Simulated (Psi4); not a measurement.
# ZrO2 (SMILES [O]=[Zr]=[O]): revPBE/def2-TZVP (core potential)

Aim: the energy change on altering one bond length of ZrO2 at revPBE/def2-TZVP (core potential), from 2 runs. 

Program for the calculation: Psi4 1.11.

## (1) The molecule

ZrO2 has 3 atoms, charge 0, and is taken as a singlet. As SMILES, `[O]=[Zr]=[O]`. The shape is that of a PBE0-D4/def2-TZVP optimisation.

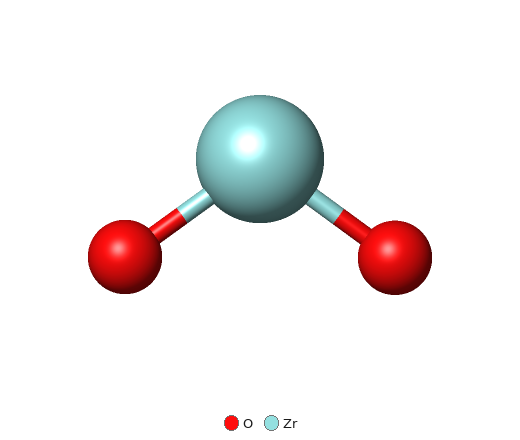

Viewed from a chosen angle; oxygen red, zirconium light teal.

## (2) Energy and forces at revPBE/def2-TZVP (core potential)

The input, o2zr.xyz:

```xyz
3
O2Zr
O      0.654500     1.252500     0.388400
Zr     0.348500    -0.481700     0.351800
O     -1.003000    -0.770800    -0.740100
```

The input, job.py:

```python
import psi4

psi4.set_memory('1600 MB')
psi4.set_num_threads(1)
psi4.set_output_file('run.log', False)

with open('o2zr.xyz') as f:
    atoms = ''.join(f.readlines()[2:])
molecule = psi4.geometry('0 1\n' + atoms + 'symmetry c1\nno_reorient\nno_com')

options = {'basis': 'def2-TZVP', 'puream': True, 'e_convergence': 1e-09, 'd_convergence': 1e-08, 'scf_type': 'pk', 'dft_radial_points': 99, 'dft_spherical_points': 590}
psi4.set_options(options)

e = psi4.gradient('REVPBE', molecule=molecule)
print('gradient / Eh bohr^-1')
print(e.np.round(6))
```

Run with:

```console
$ python job.py
```

run.log:

```text
[...]
    !!!  WARNING: ECP capability is in beta. Please check occupations closely.  !!!
[...]
  Running in c1 symmetry.
[...]
  Nuclear repulsion =   69.572827701783439
[...]
  Multiplicity = 1
[...]
  Nalpha       = 14
  Nbeta        = 14
[...]
    Number of basis functions: 102
[...]
   @RKS iter   1:  -196.68862790722142    2.26132e-01   1.52412e-02 ADIIS/DIIS
[...]
   @RKS iter  13:  -197.62597115793346   -2.09752e-11   4.37827e-09 DIIS
[...]
    Orbital Energies [Eh]
    ---------------------
    Doubly Occupied:
       1A    -18.698260     2A    -18.698258     3A     -1.975396
       4A     -1.176452     5A     -1.169363     6A     -1.159136
       7A     -0.739276     8A     -0.725380     9A     -0.268659
      10A     -0.260295    11A     -0.257089    12A     -0.241567
      13A     -0.224395    14A     -0.191354
[...]
  @RKS Final Energy:  -197.62597115793346
   => Energetics <=
    Nuclear Repulsion Energy =             69.5728277017834387
    One-Electron Energy =                -426.2092904187672957
    Two-Electron Energy =                 182.2027790054161756
    DFT Exchange-Correlation Energy =     -23.1922874463658211
    Empirical Dispersion Energy =           0.0000000000000000
    VV10 Nonlocal Energy =                  0.0000000000000000
    Total Energy =                       -197.6259711579334635
[...]
 Multipole Moments:
 ------------------------------------------------------------------------------------
     Multipole            Electronic (a.u.)      Nuclear  (a.u.)        Total (a.u.)
 ------------------------------------------------------------------------------------
 L = 1.  Multiply by 2.5417464519 to convert [e a0] to [Debye]
 Dipole X            :         -1.1820164            2.6342782            1.4522618
 Dipole Y            :          1.6337644           -3.6411243           -2.0073599
 Dipole Z            :         -1.1948560            2.6607344            1.4658783
 Magnitude           :                                                    2.8787771
[...]
  -Total Gradient:
     Atom            X                  Y                   Z
    ------   -----------------  -----------------  -----------------
       1       -0.001972264363    -0.021635903751     0.001084128724
       2       -0.014773289749     0.020407036099    -0.014910160185
       3        0.016754768962     0.001216092692     0.013835337497
[...]
```

On the terminal:

```text
gradient / Eh bohr^-1
[[-0.001972 -0.021636  0.001084]
 [-0.014773  0.020407 -0.01491 ]
 [ 0.016755  0.001216  0.013835]]
```

Wall time 32 s (1 thread of Intel Xeon Platinum 8259CL at 2.50GHz (Skylake/Cascade Lake), shared host); peak memory 0.63 GiB.

## (3) The distorted shape: a single-point energy at revPBE/def2-TZVP (core potential)

The input, calc.py:

```python
import psi4

psi4.set_memory('1600 MB')
psi4.set_num_threads(1)
psi4.core.set_output_file('output.dat', False)

molecule = psi4.geometry("""
0 1
O      0.700404     1.512654     0.393891
Zr     0.348500    -0.481700     0.351800
O     -1.003000    -0.770800    -0.740100
units angstrom
symmetry c1
no_reorient
no_com
""")

psi4.set_options({
    'basis': 'def2-TZVP',
    'reference': 'rks',
    'puream': True,
    'e_convergence': 1e-09,
    'd_convergence': 1e-08,
    'scf_type': 'pk',
    'dft_radial_points': 99,
    'dft_spherical_points': 590,
})

e_tot, wfn = psi4.energy('revpbe', molecule=molecule, return_wfn=True)
psi4.oeprop(wfn, 'LOWDIN_CHARGES', 'WIBERG_LOWDIN_INDICES', 'DIPOLE')
print('E =', round(e_tot, 9))
```

Run with:

```console
$ python calc.py
```

output.dat:

```text
[...]
    !!!  WARNING: ECP capability is in beta. Please check occupations closely.  !!!
[...]
  Running in c1 symmetry.
[...]
  Nuclear repulsion =   64.966789023302027
[...]
  Multiplicity = 1
[...]
  Nalpha       = 14
  Nbeta        = 14
[...]
    Number of basis functions: 102
[...]
   @RKS iter   1:  -196.55569401448156    2.53791e-01   1.54928e-02 ADIIS/DIIS
[...]
   @RKS iter  16:  -197.59999300612003   -9.66338e-13   1.83060e-09 DIIS
[...]
    Orbital Energies [Eh]
    ---------------------
    Doubly Occupied:
       1A    -18.726749     2A    -18.695942     3A     -2.007041
       4A     -1.202835     5A     -1.191780     6A     -1.177990
       7A     -0.758294     8A     -0.721764     9A     -0.273592
      10A     -0.271281    11A     -0.268254    12A     -0.218111
      13A     -0.209149    14A     -0.182709
[...]
  @RKS Final Energy:  -197.59999300612003
   => Energetics <=
    Nuclear Repulsion Energy =             64.9667890233020273
    One-Electron Energy =                -416.7899189763080017
    Two-Electron Energy =                 177.2828238432390151
    DFT Exchange-Correlation Energy =     -23.0596868963530923
    Empirical Dispersion Energy =           0.0000000000000000
    VV10 Nonlocal Energy =                  0.0000000000000000
    Total Energy =                       -197.5999930061200303
[...]
 Multipole Moments:
 ------------------------------------------------------------------------------------
     Multipole            Electronic (a.u.)      Nuclear  (a.u.)        Total (a.u.)
 ------------------------------------------------------------------------------------
 L = 1.  Multiply by 2.5417464519 to convert [e a0] to [Debye]
 Dipole X            :         -2.1169613            3.3282461            1.2112848
 Dipole Y            :         -2.8082858            0.2918342           -2.5164516
 Dipole Z            :         -1.4148089            2.7437463            1.3289374
 Magnitude           :                                                    3.0928650
[...]
```

Standard output:

```text
E = -197.599993006
```

Wall time 23 s (1 thread of Intel Xeon Platinum 8259CL at 2.50GHz (Skylake/Cascade Lake), shared host); peak memory 0.62 GiB.

## (4) Summary of results

Level: revPBE/def2-TZVP (core potential).

| quantity | value |
| --- | --- |
| first shape: total energy | -197.62597 Eh |
| first shape: dipole moment | 7.32 D |
| first shape: HOMO energy | -5.21 eV |
| first shape: LUMO energy | -3.46 eV |
| first shape: HOMO–LUMO gap | 1.75 eV |
| first shape: largest force on an atom | 1.505 eV/Å |
| distorted shape: total energy | -197.59999 Eh |
| distorted shape: dipole moment | 7.86 D |
| distorted shape: HOMO energy | -4.97 eV |
| distorted shape: LUMO energy | -3.83 eV |
| distorted shape: HOMO–LUMO gap | 1.14 eV |
| energy change with the O1–Zr2 bond stretched from 1.761 to 2.026 Å | 0.707 eV |

In words: With the O1–Zr2 bond stretched from 1.761 to 2.026 Å the energy rises by 0.71 eV (68.2 kJ/mol). The first shape isn't relaxed at this level, so the change isn't measured from a minimum. The largest force (first shape) is 1.51 eV/Å: the shape isn't a stationary point for this species at this level.
